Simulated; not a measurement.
## Electronic structure of GaH₅O₃ in real space

The calculation's input:

```
crystal:
  periodic: [false, false, false]
  atoms:
    - {symbol: Ga, position_ang: [0.016680, -0.049729, 0.331650]}
    - {symbol: H, position_ang: [-1.105330, 1.228544, -0.348748]}
    - {symbol: O, position_ang: [-0.889152, -1.530601, 0.720370]}
    - {symbol: O, position_ang: [1.257678, 0.603719, 1.425382]}
    - {symbol: H, position_ang: [-0.632837, 0.842063, -1.150225]}
    - {symbol: O, position_ang: [0.319649, 0.079846, -1.572344]}
    - {symbol: H, position_ang: [-0.739619, -1.848073, 1.613210]}
    - {symbol: H, position_ang: [1.732236, 1.357827, 1.070552]}
    - {symbol: H, position_ang: [0.040696, -0.683695, -2.089848]}
basis:
  gaussian: {orbitals: def2-TZVPP}
hamiltonian: {xc: pbe0, dispersion: d4}
output: {orbitals: {seedname: orbitals}}
```

Launched as:

```sh
dft run in.yaml --threads 4 --pin off --events-out ev --progress --plain --max-ram 9574MiB
```

A transition-state structure; geometry: PBE0-D4/def2-TZVP.

Method: RKS PBE0-D4/def2-TZVPP.

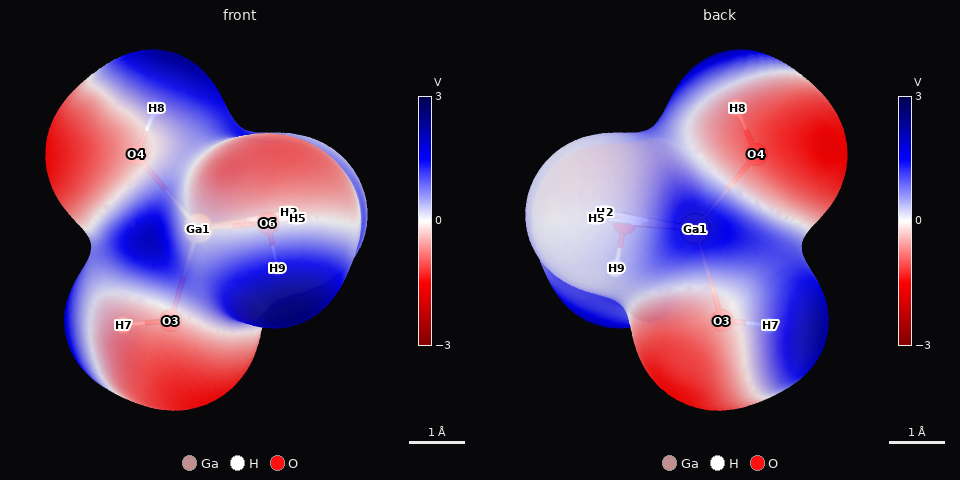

Figure 1. The electrostatic potential painted on the density surface at 0.002 e/bohr³, seen from the front and from behind; the colour scale runs from red (negative) to blue (positive).

Question: Describe the electrostatic potential map.

Answer: The most negative region (about −1.5 V) lies over O4, the most positive (about +2.6 V) over H9. O4 is a likely acceptor of a hydrogen bond.

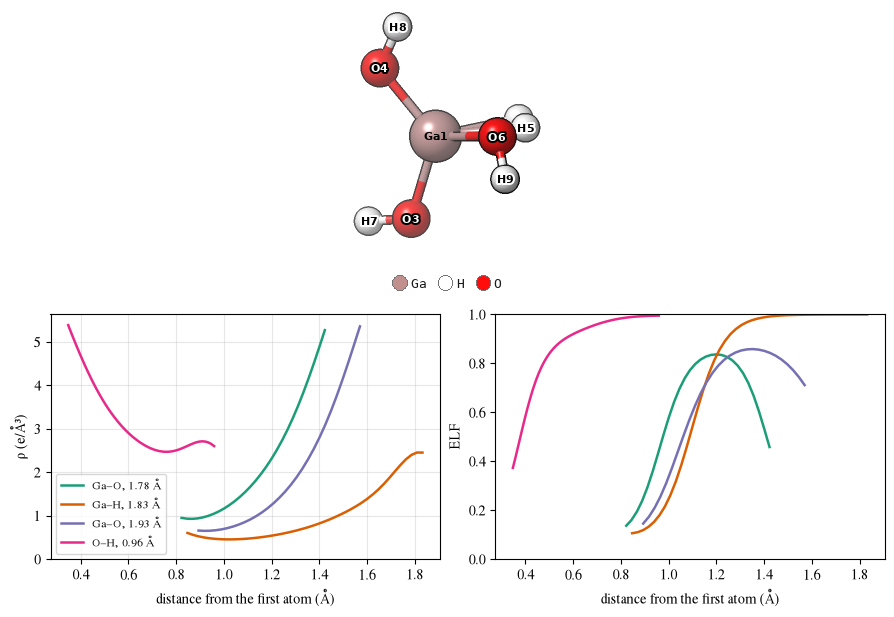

Figure 2. Electron density and electron localisation function along straight lines between neighbouring atoms. The curves leave out the atomic cores. The structure is drawn too.

Question: What can be read from the curves?

Answer: Ga–O (1.78 Å): ρ at the midpoint is about 0.94 e/Å³; the ELF peaks at about 0.85 in the valence shell of O, 0.6 Å from its nucleus, and is about 0.25 at the midpoint.
Ga–H (1.83 Å): ρ is about 0.5 e/Å³ halfway; the ELF climbs to about 1 towards the hydrogen.
Ga–O (1.93 Å): the density is about 0.67 e/Å³ at the midpoint; the ELF peaks at about 0.85 in the valence shell of O, 0.6 Å from its nucleus, and is about 0.25 at the midpoint.
O–H (0.96 Å): the density is about 3.8 e/Å³ at the midpoint; the ELF climbs to about 1 towards the hydrogen; an ordinary covalent bond to hydrogen.

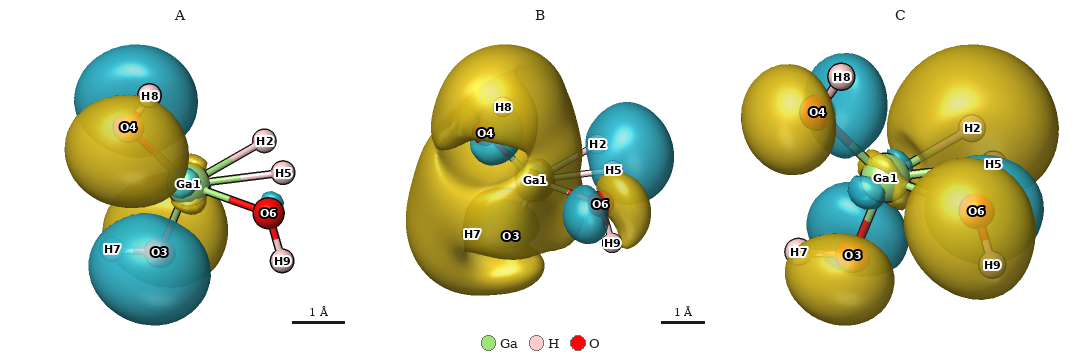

Figure 3. Three frontier orbitals at ±0.06 Å⁻³ᐟ² (yellow and cyan are the two phases), in no order.

Question: Which picture is the HOMO−1, the HOMO and the LUMO?

Answer: A is the HOMO−1 (−8.75 eV). Its weight (Hirshfeld) is mainly on O4 (about 45 %), O3 (about 40 %) and Ga1 (about 10 %); largely a combination of lone pairs on O4 and O3. C is the HOMO (−8.35 eV). It lies mainly on O6 (about 30 %), H2 (about 25 %), O4 (about 10 %), O3 (about 10 %), Ga1 (about 10 %) and H5 (about 5 %). B is the LUMO (−0.35 eV). By Hirshfeld shares it lies mainly on Ga1 (about 40 %), O4 (about 10 %), O3 (about 10 %), H7 (about 10 %), H8 (about 5 %) and H2 (about 5 %).

Question: What is the HOMO–LUMO gap?

Answer: 8.00 eV between the orbital energies.

The PBE0-D4/def2-TZVPP run behind this (9 atoms in its input) took 4.7 s on 4 threads of Intel Xeon at 2.5 GHz. The host was shared, so the time is rough. The program was a development build.
